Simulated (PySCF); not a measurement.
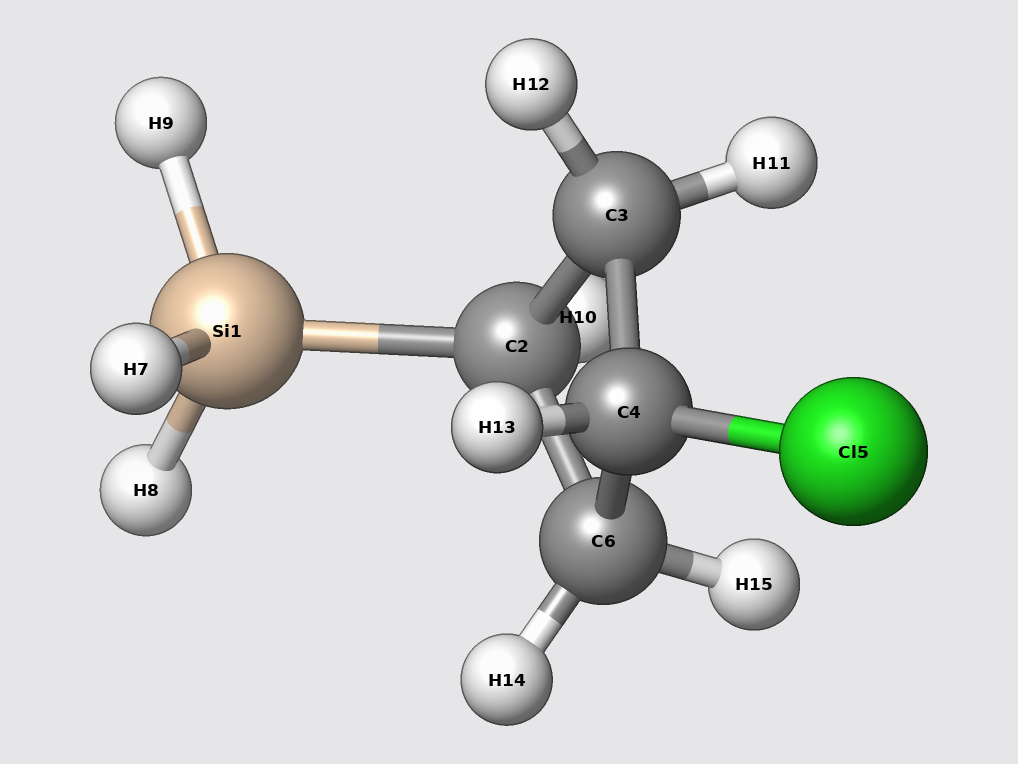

The atoms are numbered. The computed structure is the end point of a PBE0-D3(BJ)/def2-SVP optimisation. No frequency run is at hand to confirm it as a minimum.

Which atoms are bonded, and how long are the bonds?

| bond | length (Å) | order |
| --- | --- | --- |
| Si1–C2 | 1.887 | single |
| Si1–H7 | 1.498 | single |
| Si1–H8 | 1.495 | single |
| Si1–H9 | 1.495 | single |
| C2–C3 | 1.553 | single |
| C2–C6 | 1.553 | single |
| C2–H10 | 1.102 | single |
| C3–C4 | 1.531 | single |
| C3–H11 | 1.100 | single |
| C3–H12 | 1.101 | single |
| C4–Cl5 | 1.781 | single |
| C4–C6 | 1.530 | single |
| C4–H13 | 1.099 | single |
| C6–H14 | 1.101 | single |
| C6–H15 | 1.100 | single |

The PBE0-D3(BJ)/def2-SVP geometry optimisation behind this (15 atoms in its input) needed 2.5 min on one thread (processor not recorded).
